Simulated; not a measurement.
**Simulated STM of W(100)-(2x1) missing row**

Wanted: filled- and empty-state images of W(100)-(2x1) missing row.

Calculated with an electronic-structure code; plane-wave DFT, PBE, built-in PAW, in the first sound run; inputs show where later runs differ.

### 1. Set-up

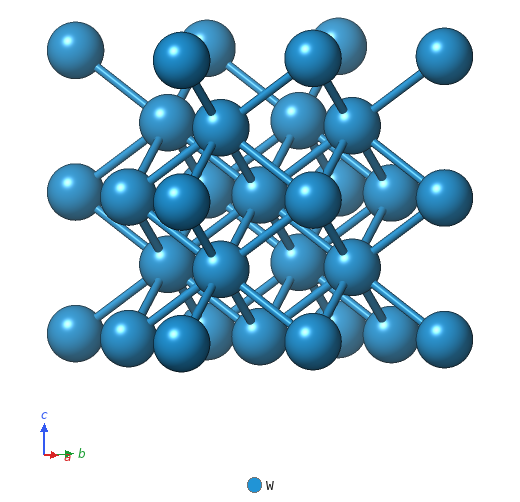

The starting structure, seen from the side, with the c axis up (tungsten blue). 1×2×1 cells are drawn. Some periodic images of atoms are drawn too.

The cell holds 9 atoms: 9 W. Cell: a = 6.320 Å, b = 3.160 Å, c = 23.320 Å, α = 90.0°, β = 90.0°, γ = 90.0°. Vacuum lies along c.

### 2. Relaxation

The structure is relaxed first, because levels and dipoles at a surface follow the positions of the outer atoms.

Contents of input.yaml:

```yaml
crystal:
  lattice:
    - [6.32, 0.0, 0.0]
    - [0.0, 3.16, 0.0]
    - [0.0, 0.0, 23.32]
  atoms:
    - { symbol: W, position: [0.0, 0.0, 0.3644939966] }
    - { symbol: W, position: [0.5, 0.0, 0.3644939966] }
    - { symbol: W, position: [0.25, 0.5, 0.4322469983] }
    - { symbol: W, position: [0.75, 0.5, 0.4322469983] }
    - { symbol: W, position: [0.0, 0.0, 0.5] }
    - { symbol: W, position: [0.5, 0.0, 0.5] }
    - { symbol: W, position: [0.25, 0.5, 0.5677530017] }
    - { symbol: W, position: [0.75, 0.5, 0.5677530017] }
    - { symbol: W, position: [0.0, 0.0, 0.6355060034] }
kpoints:
  mp_grid: { grid: [5, 9, 1] }
hamiltonian:
  xc: pbe
scf:
  occupations: { method: fermi_dirac, width: 0.1 }
  convergence: { dr2_threshold: 1.0e-08 }
efield:
  axis: 3
  dipole_correction: true
  ramp_position: 0.97
  ramp_width: 0.06
relax:
  f_tol: 0.015
  max_steps: 90
  constraints: [{ sites: [0, 1, 2, 3] }]
output:
  write_potential: true
  write_density: true
  volumetric_format: npy
```

On the command line:

```console
$ dft run input.yaml --threads 4 --pin off --max-ram 6144MiB --backend cpu --events-out ev --progress --plain --runs-dir out
```

Numbers of over 12 decimals in the logs are rounded to 6 here.

What it wrote:

```text
Engine: dft, aarch64-unknown-linux-gnu
Pseudopotentials: kind: paw
Pseudopotential: W, paw, valence charge 14, recommended cutoff 420 eV (normal), W.paw
Functional definition: PBE
  parameter kappa = 0.804
  parameter beta = 0.066725
  exchange = pbe_x(kappa = kappa, mu = beta*pi^2/3)
  correlation = pbe_c(beta = beta)
Crystal: 9 atoms, lattice volume = 465.728 Å³
Basis set: ecut = 420 eV, 9147 PW (Γ), exchange–correlation on 90×48×320 points (8 copies of the dense FFT grid, shifted against one another)
Bands: 76, of which v1, the nominal top of the filled ones, is band 63 counted from 1 (62 counted from 0)
Symmetry: 4 space group operations
Space group: Pmm2 (ITA 25), of the structure as read, at distance tolerance 7.8e-5 Å
k-points: 15 of 45
Non-local potential: W, projectors of the file, l = 0: 3, l = 1: 2, l = 2: 2, l = 3: 1
PAW form: soft (Blöchl's): semilocal exchange-correlation on the pseudo side does not see the compensation charge
PAW one-centre angular grid: W, 590 points (default); XC on 64 Gauss nodes
Initial density: superposition of atomic densities (neutral atoms: chi_scale 0, normalization atom), corrected by the library's trained network
Initial wavefunctions: pseudopotential atomic-orbital guess
Functional: x = pbe(κ = 0.804, μ = 0.219515), c = pbe(β = 0.066725)
SCF iter   1: F=—  HF=-93453.078680 eV  |F-HF|=—  |Δ(HF+E_count)|=         —  Δρ=7.03e-3  dr2=2.48e0  ethr=1.77e-3  p=0.016 e·Å  D=6.04e-3 V/Å  ΔV_dip=-0.14 eV  dr2_dipole=4.49e-1  V_vac-E_F(+/−)=4.28/4.42 eV  ⟨swp⟩=9.2  Hψ=5611  notcnv=0
efield: sawtooth ramp at fractional position 0.9700 (set: `efield.ramp_position`, or a place that a band, a saddle search or an elastic batch's reference lends), width 0.0600; the density the first Hamiltonian is built on has a dipole p = 0.016 e·Å; the dipole correction subtracts the counter field D = 6.04e-3 V/Å, which shifts the + side's vacuum level by -0.14 eV against the − side's; the planar-averaged density in the ramp window peaks in size at 2.1e-5 e/Å³
preconditioner: auto → LDOS  [metal: Δε(μ)=0.006 eV  Ē_g=4.156 eV  σ=0.100 eV  W_gap=0.01  n_scr=74 (ndim 8)  ℏωp=12.6 eV  f_vac=0.586  D(μ)=9.75/eV (n_scr^D=40)  β→1.0]
SCF iter   2: F=—  HF=-93452.994505 eV  |F-HF|=—  |Δ(HF+E_count)|=   8.42e-2  Δρ=4.01e-3  dr2=4.38e-1  ethr=1.77e-3  p=0.054 e·Å  D=2.09e-2 V/Å  ΔV_dip=-0.49 eV  dr2_dipole=2.94e-2  V_vac-E_F(+/−)=3.70/4.19 eV  ⟨swp⟩=2.9  Hψ=1514  notcnv=0
SCF iter   3: F=—  HF=-93452.977561 eV  |F-HF|=—  |Δ(HF+E_count)|=   1.69e-2  Δρ=9.55e-4  dr2=2.03e-2  ethr=3.47e-4  p=0.043 e·Å  D=1.66e-2 V/Å  ΔV_dip=-0.39 eV  dr2_dipole=2.36e-3  V_vac-E_F(+/−)=3.84/4.23 eV  ⟨swp⟩=2.1  Hψ=1453  notcnv=0
SCF iter   4: F=—  HF=-93452.976895 eV  |F-HF|=—  |Δ(HF+E_count)|=   6.66e-4  Δρ=2.72e-4  dr2=1.13e-3  ethr=1.61e-5  p=0.046 e·Å  D=1.77e-2 V/Å  ΔV_dip=-0.41 eV  dr2_dipole=9.93e-5  V_vac-E_F(+/−)=3.79/4.20 eV  ⟨swp⟩=2.0  Hψ=1543  notcnv=0
SCF iter   5: F=—  HF=-93452.976987 eV  |F-HF|=—  |Δ(HF+E_count)|=   9.23e-5  Δρ=1.12e-4  dr2=1.94e-4  ethr=8.95e-7  p=0.046 e·Å  D=1.78e-2 V/Å  ΔV_dip=-0.42 eV  dr2_dipole=2.11e-6  V_vac-E_F(+/−)=3.77/4.19 eV  ⟨swp⟩=2.3  Hψ=1683  notcnv=0
SCF iter   6: F=—  HF=-93452.977007 eV  |F-HF|=—  |Δ(HF+E_count)|=   1.99e-5  Δρ=3.41e-5  dr2=9.95e-6  ethr=1.54e-7  p=0.046 e·Å  D=1.79e-2 V/Å  ΔV_dip=-0.42 eV  dr2_dipole=6.81e-7  V_vac-E_F(+/−)=3.77/4.18 eV  ⟨swp⟩=2.2  Hψ=1585  notcnv=0
SCF iter   7: F=—  HF=-93452.976906 eV  |F-HF|=—  |Δ(HF+E_count)|=   1.01e-4  Δρ=1.31e-5  dr2=2.24e-6  ethr=7.90e-9  p=0.046 e·Å  D=1.79e-2 V/Å  ΔV_dip=-0.42 eV  dr2_dipole=1.36e-10  V_vac-E_F(+/−)=3.76/4.18 eV  ⟨swp⟩=3.5  Hψ=2428  notcnv=0
SCF iter   8: F=—  HF=-93452.976907 eV  |F-HF|=—  |Δ(HF+E_count)|=   6.37e-7  Δρ=4.19e-6  dr2=1.76e-7  ethr=1.78e-9  p=0.046 e·Å  D=1.79e-2 V/Å  ΔV_dip=-0.42 eV  dr2_dipole=5.22e-11  V_vac-E_F(+/−)=3.76/4.18 eV  ⟨swp⟩=2.3  Hψ=1920  notcnv=0
SCF iter   9: F=—  HF=-93452.976907 eV  |F-HF|=—  |Δ(HF+E_count)|=   1.48e-7  Δρ=1.69e-6  dr2=2.34e-8  ethr=1.40e-10  p=0.046 e·Å  D=1.79e-2 V/Å  ΔV_dip=-0.42 eV  dr2_dipole=1.02e-10  V_vac-E_F(+/−)=3.76/4.18 eV  ⟨swp⟩=3.1  Hψ=2271  notcnv=0
SCF iter  10: F=-93452.976907 eV  HF=-93452.976907 eV  |F-HF|=2.24e-9  |Δ(HF+E_count)|=   5.52e-8  Δρ=5.68e-7  dr2=4.11e-9  ethr=7.94e-12  p=0.046 e·Å  D=1.79e-2 V/Å  ΔV_dip=-0.42 eV  dr2_dipole=1.42e-12  V_vac-E_F(+/−)=3.76/4.18 eV  ⟨swp⟩=11.3  Hψ=8561  notcnv=0
SCF 1 converged in 10 iterations: F = -93452.976907 eV  dr2 = 4.11e-9
  greatest PAW one-centre occupation: 1.000 electrons in one spin orbital (limit 2), on the W atom at site 8 (counted from 0), in its partial waves of l = 0
relax step   1: F+E_penalty+E_count = -93452.97690705 eV  Δ(F+E_penalty+E_count) = +0.000e0 eV  max|allowed force component| = 2.649e0 eV/Å  Δτ_max = 0.0000 Å  (10 SCF iters, accepted)
Initial density: handed on by an earlier stage of this run
Initial wavefunctions: those handed on with the density
iter 1 solved again at ethr=1.04e-3 eV; its pass at ethr=3.10e-3 eV (dr2=1.31e0 eV) is discarded
SCF iter   1: F=—  HF=-93453.406625 eV  |F-HF|=—  |Δ(HF+E_count)|=         —  Δρ=9.44e-3  dr2=1.59e0  ethr=1.04e-3  p=0.046 e·Å  D=1.79e-2 V/Å  ΔV_dip=-0.42 eV  dr2_dipole=1.92e-1  V_vac-E_F(+/−)=3.76/4.18 eV  ⟨swp⟩=1.8  Hψ=4164  notcnv=0
efield: sawtooth ramp at fractional position 0.9700 (set: `efield.ramp_position`, or a place that a band, a saddle search or an elastic batch's reference lends), width 0.0600; the density the first Hamiltonian is built on has a dipole p = 0.046 e·Å; the dipole correction subtracts the counter field D = 1.79e-2 V/Å, which shifts the + side's vacuum level by -0.42 eV against the − side's; the planar-averaged density in the ramp window peaks in size at 2.3e-6 e/Å³
preconditioner: auto → LDOS  [metal: Δε(μ)=0.026 eV  Ē_g=4.220 eV  σ=0.100 eV  W_gap=0.07  n_scr=74 (ndim 8)  ℏωp=12.6 eV  f_vac=0.594  D(μ)=9.94/eV (n_scr^D=40)  β→1.0]
SCF iter   2: F=—  HF=-93453.372962 eV  |F-HF|=—  |Δ(HF+E_count)|=   3.37e-2  Δρ=5.64e-3  dr2=5.64e-1  ethr=1.04e-3  p=0.054 e·Å  D=2.12e-2 V/Å  ΔV_dip=-0.49 eV  dr2_dipole=3.06e-5  V_vac-E_F(+/−)=3.67/4.16 eV  ⟨swp⟩=3.4  Hψ=2199  notcnv=0
SCF iter   3: F=—  HF=-93453.291529 eV  |F-HF|=—  |Δ(HF+E_count)|=   8.14e-2  Δρ=1.60e-3  dr2=4.47e-2  ethr=4.47e-4  p=0.044 e·Å  D=1.71e-2 V/Å  ΔV_dip=-0.40 eV  dr2_dipole=7.72e-4  V_vac-E_F(+/−)=3.77/4.17 eV  ⟨swp⟩=2.5  Hψ=1955  notcnv=0
[...]
SCF iter   5: F=—  HF=-93453.316815 eV  |F-HF|=—  |Δ(HF+E_count)|=   1.15e-6  Δρ=2.92e-5  dr2=7.12e-6  ethr=1.83e-7  p=0.044 e·Å  D=1.71e-2 V/Å  ΔV_dip=-0.40 eV  dr2_dipole=5.32e-7  V_vac-E_F(+/−)=3.78/4.18 eV  ⟨swp⟩=2.3  Hψ=1814  notcnv=0
SCF iter   6: F=—  HF=-93453.316725 eV  |F-HF|=—  |Δ(HF+E_count)|=   8.94e-5  Δρ=9.45e-6  dr2=1.25e-6  ethr=5.65e-9  p=0.044 e·Å  D=1.69e-2 V/Å  ΔV_dip=-0.39 eV  dr2_dipole=7.41e-8  V_vac-E_F(+/−)=3.78/4.18 eV  ⟨swp⟩=2.9  Hψ=2188  notcnv=0
SCF iter   7: F=—  HF=-93453.316725 eV  |F-HF|=—  |Δ(HF+E_count)|=   2.42e-7  Δρ=4.36e-6  dr2=1.99e-7  ethr=9.92e-10  p=0.043 e·Å  D=1.69e-2 V/Å  ΔV_dip=-0.39 eV  dr2_dipole=1.70e-8  V_vac-E_F(+/−)=3.78/4.18 eV  ⟨swp⟩=2.7  Hψ=2154  notcnv=0
SCF iter   8: F=—  HF=-93453.316726 eV  |F-HF|=—  |Δ(HF+E_count)|=   4.84e-8  Δρ=1.68e-6  dr2=3.50e-8  ethr=1.58e-10  p=0.043 e·Å  D=1.68e-2 V/Å  ΔV_dip=-0.39 eV  dr2_dipole=6.13e-10  V_vac-E_F(+/−)=3.78/4.18 eV  ⟨swp⟩=2.9  Hψ=2436  notcnv=0
SCF iter   9: F=-93453.316726 eV  HF=-93453.316726 eV  |F-HF|=1.95e-9  |Δ(HF+E_count)|=   3.35e-8  Δρ=6.15e-7  dr2=5.84e-9  ethr=7.94e-12  p=0.043 e·Å  D=1.68e-2 V/Å  ΔV_dip=-0.39 eV  dr2_dipole=7.58e-10  V_vac-E_F(+/−)=3.78/4.18 eV  ⟨swp⟩=11.3  Hψ=8625  notcnv=0
SCF 3 converged in 9 iterations: F = -93453.316726 eV  dr2 = 5.84e-9
relax step   3: F+E_penalty+E_count = -93453.31672554 eV  Δ(F+E_penalty+E_count) = -3.331e-2 eV  max|allowed force component| = 5.920e-2 eV/Å  Δτ_max = 0.0487 Å  (9 SCF iters, accepted)
[...]
relax step   4: F+E_penalty+E_count = -93453.31727845 eV  Δ(F+E_penalty+E_count) = -5.529e-4 eV  max|allowed force component| = 3.474e-2 eV/Å  Δτ_max = 0.0131 Å  (8 SCF iters, accepted)
SCF iter   1: F=—  HF=-93453.317661 eV  |F-HF|=—  |Δ(HF+E_count)|=         —  Δρ=3.29e-4  dr2=2.87e-3  ethr=2.22e-5  p=0.043 e·Å  D=1.67e-2 V/Å  ΔV_dip=-0.39 eV  dr2_dipole=5.71e-4  V_vac-E_F(+/−)=3.78/4.18 eV  ⟨swp⟩=2.0  Hψ=1678  notcnv=0
efield: sawtooth ramp at fractional position 0.9700 (set: `efield.ramp_position`, or a place that a band, a saddle search or an elastic batch's reference lends), width 0.0600; the density the first Hamiltonian is built on has a dipole p = 0.043 e·Å; the dipole correction subtracts the counter field D = 1.67e-2 V/Å, which shifts the + side's vacuum level by -0.39 eV against the − side's; the planar-averaged density in the ramp window peaks in size at 9.8e-7 e/Å³
preconditioner: auto → LDOS  [metal: Δε(μ)=0.027 eV  Ē_g=4.202 eV  σ=0.100 eV  W_gap=0.07  n_scr=74 (ndim 8)  ℏωp=12.6 eV  f_vac=0.592  D(μ)=10.12/eV (n_scr^D=40)  β→1.0]
SCF iter   2: F=—  HF=-93453.317579 eV  |F-HF|=—  |Δ(HF+E_count)|=   8.29e-5  Δρ=1.66e-4  dr2=5.45e-4  ethr=2.28e-6  p=0.044 e·Å  D=1.70e-2 V/Å  ΔV_dip=-0.40 eV  dr2_dipole=1.42e-5  V_vac-E_F(+/−)=3.78/4.18 eV  ⟨swp⟩=2.0  Hψ=1701  notcnv=0
SCF iter   3: F=—  HF=-93453.317536 eV  |F-HF|=—  |Δ(HF+E_count)|=   4.25e-5  Δρ=6.46e-5  dr2=8.14e-5  ethr=4.33e-7  p=0.043 e·Å  D=1.68e-2 V/Å  ΔV_dip=-0.39 eV  dr2_dipole=6.88e-6  V_vac-E_F(+/−)=3.78/4.18 eV  ⟨swp⟩=2.7  Hψ=2145  notcnv=0
SCF iter   4: F=—  HF=-93453.317481 eV  |F-HF|=—  |Δ(HF+E_count)|=   5.48e-5  Δρ=1.54e-5  dr2=4.39e-6  ethr=6.46e-8  p=0.043 e·Å  D=1.68e-2 V/Å  ΔV_dip=-0.39 eV  dr2_dipole=3.76e-7  V_vac-E_F(+/−)=3.78/4.18 eV  ⟨swp⟩=2.5  Hψ=1762  notcnv=0
SCF iter   5: F=—  HF=-93453.317450 eV  |F-HF|=—  |Δ(HF+E_count)|=   3.17e-5  Δρ=4.92e-6  dr2=1.83e-7  ethr=3.49e-9  p=0.043 e·Å  D=1.68e-2 V/Å  ΔV_dip=-0.39 eV  dr2_dipole=7.51e-9  V_vac-E_F(+/−)=3.78/4.18 eV  ⟨swp⟩=2.0  Hψ=1543  notcnv=0
SCF iter   6: F=—  HF=-93453.317450 eV  |F-HF|=—  |Δ(HF+E_count)|=   2.14e-7  Δρ=2.17e-6  dr2=5.32e-8  ethr=1.45e-10  p=0.043 e·Å  D=1.67e-2 V/Å  ΔV_dip=-0.39 eV  dr2_dipole=1.62e-11  V_vac-E_F(+/−)=3.78/4.18 eV  ⟨swp⟩=3.3  Hψ=2301  notcnv=0
SCF iter   7: F=-93453.317450 eV  HF=-93453.317450 eV  |F-HF|=8.56e-9  |Δ(HF+E_count)|=   2.89e-8  Δρ=7.08e-7  dr2=4.62e-9  ethr=7.94e-12  p=0.043 e·Å  D=1.67e-2 V/Å  ΔV_dip=-0.39 eV  dr2_dipole=8.41e-12  V_vac-E_F(+/−)=3.79/4.18 eV  ⟨swp⟩=8.9  Hψ=8849  notcnv=0
SCF 5 converged in 7 iterations: F = -93453.317450 eV  dr2 = 4.62e-9
relax step   5: F+E_penalty+E_count = -93453.31744977 eV  Δ(F+E_penalty+E_count) = -1.713e-4 eV  max|allowed force component| = 4.369e-3 eV/Å  Δτ_max = 0.0053 Å  (7 SCF iters, accepted)
NSCF: frozen V_eff on 15 k-points
the band table was solved once a step of the walk had ended and its energy, with any forces and stress, was formed, with the checks that follow a solve (5177 applications of the Hamiltonian). They found nothing against the state; the energy, forces and stress were not computed again (output.eigenvalues in the input reference)
SCF converged after 7 iterations
Free energy (F): -93453.317450 eV
Harris-Foulkes:  -93453.317450 eV  (|F-HF|=8.56e-9)
Internal energy: -93452.988612 eV  (E = F + TS)
E sigma→0 (E₀):  -93453.153031 eV
Entropy (-TS):   -0.328838 eV (-36.538 meV/atom)
Fermi energy:    4.201699 eV
Dipole field:    D = 0.016722 V/Å  (p = 0.043038 e·Å, saw-weighted, corrected)
Work function:   Φ+ = 3.7852 eV   Φ− = 4.1751 eV
Levels:          The Fermi level and band energies are counted from a zero that moves with the ramp; work functions are not
--- Per-component energies (eV) ---
  E_band       = -3008.669373
  E_kinetic    = 4026.932712
  E_local      = -139513.526491  (includes V_loc(G=0)·N_el)
  E_nonlocal   = 15.614125
  E_hartree    = 67858.005726
  E_xc         = -2387.362583
  E_vxc        = -2129.187031  (∫ρ·V_xc dr)
  E_paw        = -77063.287427  (= ΣΔE_a)
  E_vpaw       = -1125.269506  (= ΣTr[D̂ρ^β])
  E_aug_tail   = -0.000528  (compensation charges beyond the density's cutoff)
  E_efield     = 0.000360  (sawtooth field / dipole correction)
  E_vefield    = 0.750322  (∫n·V_field dr)
  E_ewald      = 53610.635494
  E_smearing   = -0.328838  (= −TS)
  E_closure    = 0.000000  (closes the sum)
  Σ components = -93453.317450   (vs F -93453.317450, Δ=0.00e0)
--- Forces (eV/Å), atoms counted from 1 ---
  atom   1  W      0.00000000     0.00000000     1.63700277
  atom   2  W      0.00000000     0.00000000     1.46020649
  atom   3  W      0.18846151     0.00000000    -1.54889637
  atom   4  W     -0.18846151     0.00000000    -1.54889637
  atom   5  W      0.00000000     0.00000000    -0.00162245
  atom   6  W      0.00000000     0.00000000     0.00436947
  atom   7  W      0.00048183     0.00000000    -0.00051066
  atom   8  W     -0.00048183     0.00000000    -0.00051066
  atom   9  W      0.00000000     0.00000000    -0.00117531
  max |Σ_I F_I| component: 3.31e-5 eV/Å
--- Band table (eV; the first three rows and the last of 15) ---
  k-point 0: bands = [... 59 lower, 3.6914, 3.7956, 3.8240, 3.9035, 4.3113, 4.3204, 4.4248, 4.8220, ... 9 higher]
  k-point 1: bands = [... 59 lower, 3.8030, 3.8685, 3.8824, 4.1464, 4.2308, 4.2494, 4.6712, 4.8454, ... 9 higher]
  k-point 2: bands = [... 59 lower, 3.6290, 3.7072, 4.0041, 4.0279, 4.5826, 4.7735, 4.7880, 4.8751, ... 9 higher]
  k-point 14: bands = [... 59 lower, 3.2724, 3.8825, 4.1778, 4.2554, 4.3824, 4.5953, 5.1247, 5.4448, ... 9 higher]
--- Relaxed structure (5 steps of the walk, 5 accepted, 0 SCFs on fresh bases) ---
  F+E_penalty+E_count = -93453.31744977 eV   max|allowed force component| = 4.369e-3 eV/Å
  atoms:
    - { symbol: W, position: [0.0, 0.0, 0.3644939966] }
    - { symbol: W, position: [0.500000, 0.0, 0.3644939966] }
    - { symbol: W, position: [0.250000, 0.500000, 0.432247] }
    - { symbol: W, position: [0.750000, 0.500000, 0.432247] }
    - { symbol: W, position: [0.0, 0.0, 0.501235] }
    - { symbol: W, position: [0.500000, 0.0, 0.502270] }
    - { symbol: W, position: [0.247002, 0.500000, 0.568996] }
    - { symbol: W, position: [0.752998, 0.500000, 0.568996] }
    - { symbol: W, position: [0.0, 0.0, 0.627714] }
```

Wall time 2.1 min (4 threads of Arm Neoverse N1, shared host); peak memory 1.2 GiB.

Relaxation path:

```
step  energy less that of the first step (eV)  largest force component (eV/Å)
   1                                   0.0000                          2.6490
   2                                  -0.3065                          0.8077
   3                                  -0.3398                          0.0592
   4                                  -0.3404                          0.0347
   5                                  -0.3405                          0.0044
```

The run keeps the 4 symmetry operations that it works with, so distortions that break them were not tested.

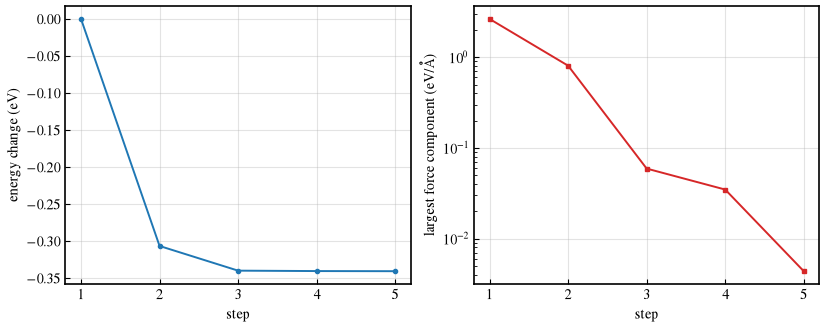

Energy and largest force along the relaxation.

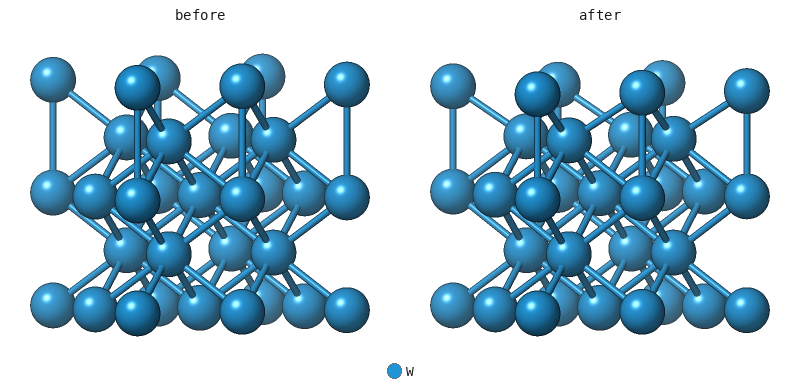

Before and after, at one scale.

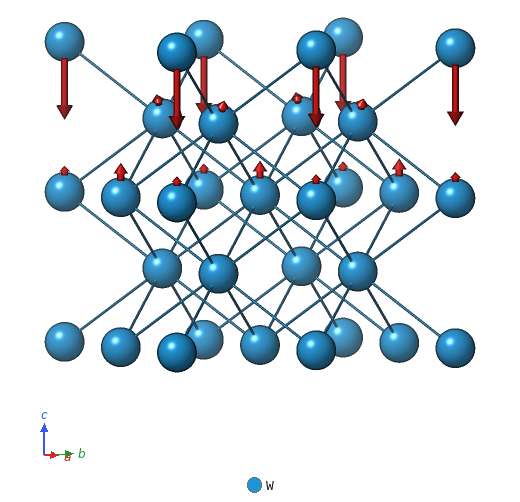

Displacements in the relaxation, exaggerated; the longest in the cell stands for 0.18 Å. 1×2×1 cells are drawn. Some periodic images of atoms are drawn too.

The atoms that moved most (Å):

```
atom      dx     dy      dz  length
  W9   0.000  0.000  -0.182   0.182
  W6   0.000  0.000   0.053   0.053
  W8   0.019  0.000   0.029   0.035
  W7  -0.019  0.000   0.029   0.035
  W5   0.000  0.000   0.029   0.029
```

Numbers from this step:

- energy at zero smearing: -93453.1530 eV
- work function, upper face: 3.785 eV
- work function, lower face: 4.175 eV
- dipole along the normal: 0.04304 e·Å
- step between the vacuum levels: -0.3899 eV

The relaxation took 5 steps and lowered the energy by 0.34 eV; the largest force on the free atoms ends at 0.0044 eV/Å.

The work function of the upper face is 3.79 eV.

[end of part 1 of 3]

[Logs are printed without paths, hosts, clocks, repeated set-up lines and the standing remarks that a program may print on its own settings, such as how far it seeks lower states.]

[Hosts, paths, dates, database ids (printed as entryN), source tags and the programs' standing remarks are cut or masked in the printed files.]
